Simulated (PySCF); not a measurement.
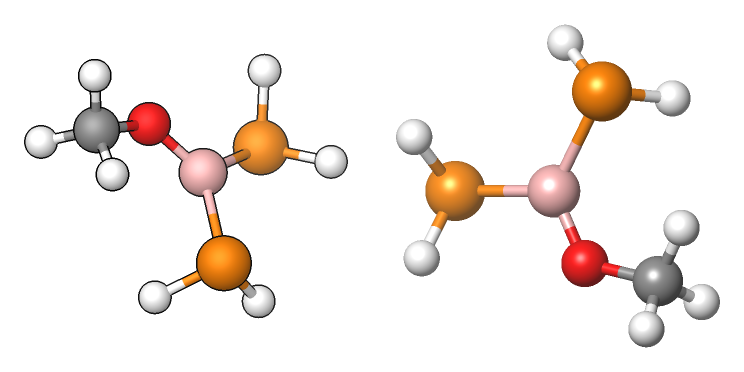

Both panels show the same species. Colours: carbon grey, oxygen red, boron pink, phosphorus orange, hydrogen white.

The computed structure is the end point of a GFN2-xTB optimisation. No frequency run is at hand to confirm it as a minimum.

What is the molecular formula?

Answer. CH₇BOP₂, 12 atoms: 1 carbon, 7 hydrogen, 1 boron, 1 oxygen and 2 phosphorus.

Does it have rings?

Answer. It has no ring.

The parts below concern this one geometry. Atoms keep their numbers from picture to picture.

### Symmetry

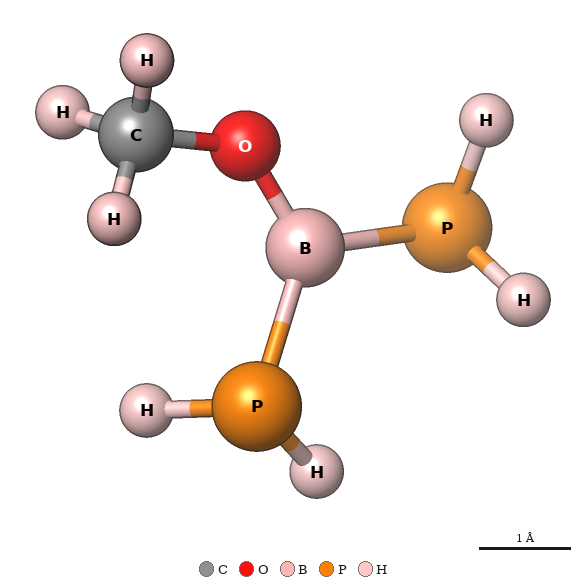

Depth is shown by fading: the farther an atom, the more it takes the colour of the background. No frequency run is at hand to confirm it as a minimum. Masses are those of the most abundant isotopes; constants are for the rigid equilibrium geometry.

Classify the rotor and give the rotational constants (cm⁻¹).

Answer. An asymmetric top (C1): A = 0.107, B = 0.0746, C = 0.0451 cm⁻¹. Ray's parameter κ is −0.05, midway between the limits.

### Excitation

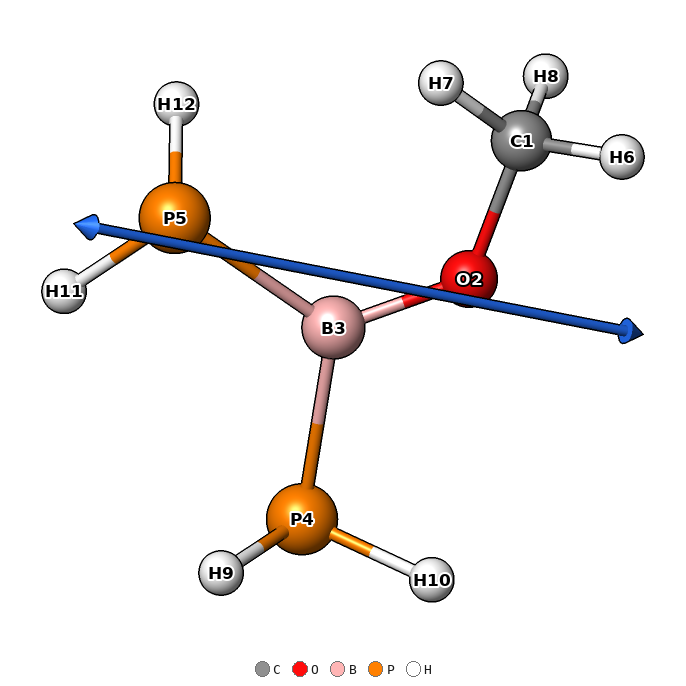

The double arrow shows the direction of the transition dipole to excited singlet state 4 (its length means nothing). No frequency run is at hand to confirm it as a minimum. Level of theory: TDDFT CAM-B3LYP/def2-SVPD, vertical, gas phase, core orbitals frozen in the response (PySCF 2.14.0).

Where does the transition lie, and how strong is it?

Answer. 6.61 eV (188 nm), oscillator strength 0.025, of mixed character, with the largest part HOMO → LUMO+2 (weight 0.34); transition dipole 1.01 D.

### Core levels

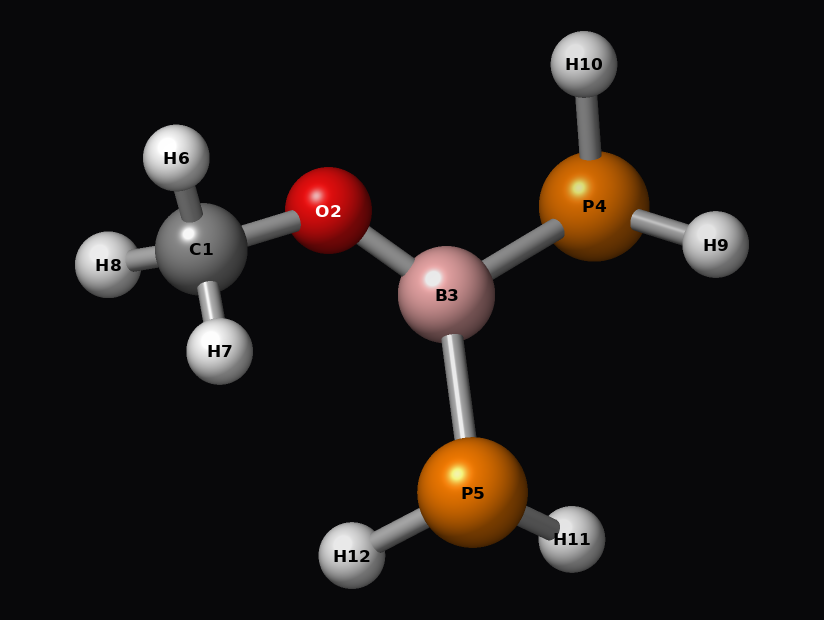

No frequency run is at hand to confirm it as a minimum. Method: delta-SCF UKS SCAN, pcX-2 on the ionised atom, pcseg-1 elsewhere, spin-free X2C (PySCF 2.14.0).

Give the core-electron binding energies (to vacuum; p and d levels without spin–orbit splitting) of C1 1s, O2 1s, B3 1s, P4 1s, P4 2p.

| atom | level | binding energy (eV) |
| --- | --- | --- |
| C1 | 1s | 292.7 |
| O2 | 1s | 538.9 |
| B3 | 1s | 196.2 |
| P4 | 1s | 2149.3 |
| P4 | 2p | 136.1 |

### Polarisability

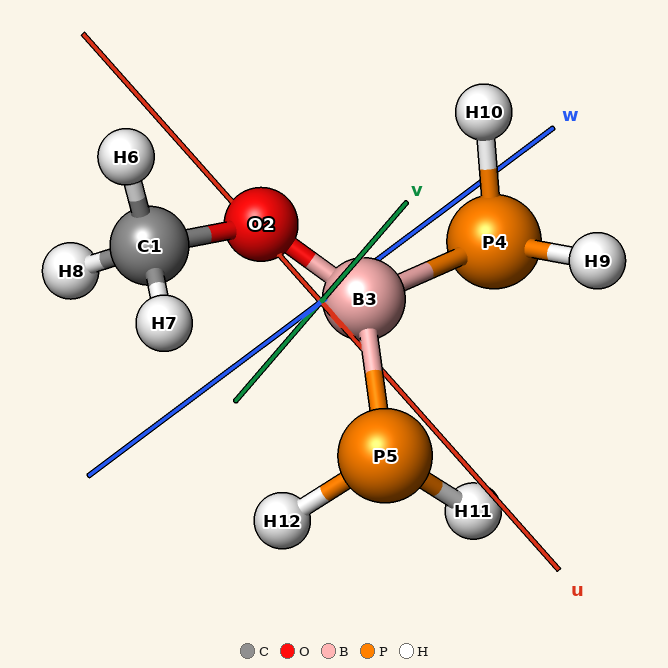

The lines u, v and w are the principal axes of the static dipole polarisability. No frequency run is at hand to confirm it as a minimum. Computed with CAM-B3LYP/def2-SVPD (PySCF 2.14.0).

Along which axis is the molecule most polarisable, and along which least?

Answer. Most along w, least along v.

Give the three principal values.

Answer. u 87.6, v 67.5, w 99.0 bohr³; mean 84.7, anisotropy 27.6 bohr³.

The geometry is semi-empirical. Around B, P such bond lengths and angles can be off by a tenth of an ångström or more and by several degrees, and values that hang on the shape move with them.

Cost: of two timed runs behind this (inputs of 12 atoms), the shorter took 73 s of wall time and the longer 2.3 min, on one thread of Intel Xeon at 2.5 GHz. For example: TDDFT CAM-B3LYP/def2-SVPD, 73 s. The hosts were shared, so the times are rough.
